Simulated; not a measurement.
# Work function of Mg/Au(110)

A slab of Mg/Au(110) between vacuum on both sides (PBE-D3(BJ), 4 × 5 k-points in the plane). The curve is the electrostatic potential energy of an electron, averaged over planes parallel to the surface; zero is the Fermi level.

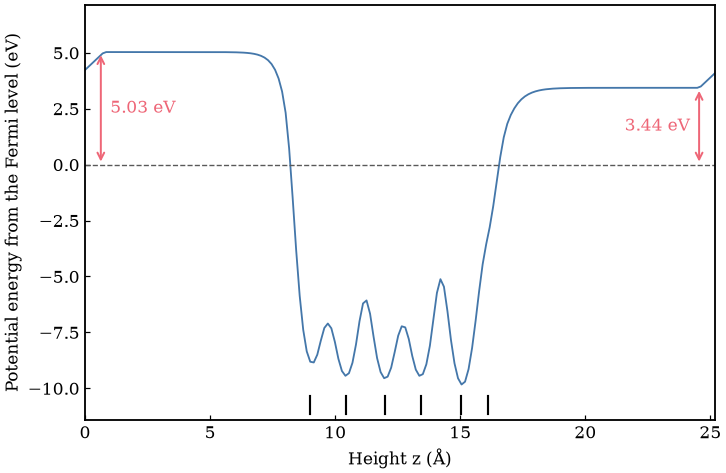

Away from the slab the potential is flat, and its height above the Fermi level is the work function: 3.44 eV on the upper face and 5.03 eV on the lower one. The difference of 1.59 eV is the step that the slab's dipole makes between its two sides. The kink at the cell's edge is the counter-step of the dipole correction. The ticks at the foot mark the six atomic layers, the adsorbate among them, 7.1 Å from the first to the last. There is one Mg atom to 23.5 Å² of surface. Mg sits on the upper face alone, in hollows; whether it would rather sit elsewhere isn't told here. The lower face is bare. Near the atoms the curve depends on how their cores are smoothed; only its flat parts count here. With so few layers the work function can still change by about a tenth of an eV as the slab grows.

Values given without a source come from calculations.

Measured cost: 5.7 min on 4 threads of Intel Xeon Platinum 8259CL at 2.50GHz (Skylake/Cascade Lake), shared host (relaxation of atoms and DOS, PBE-D3(BJ), MgAu10, 22 atoms, k-mesh 4×5×1, cutoff 420 eV).
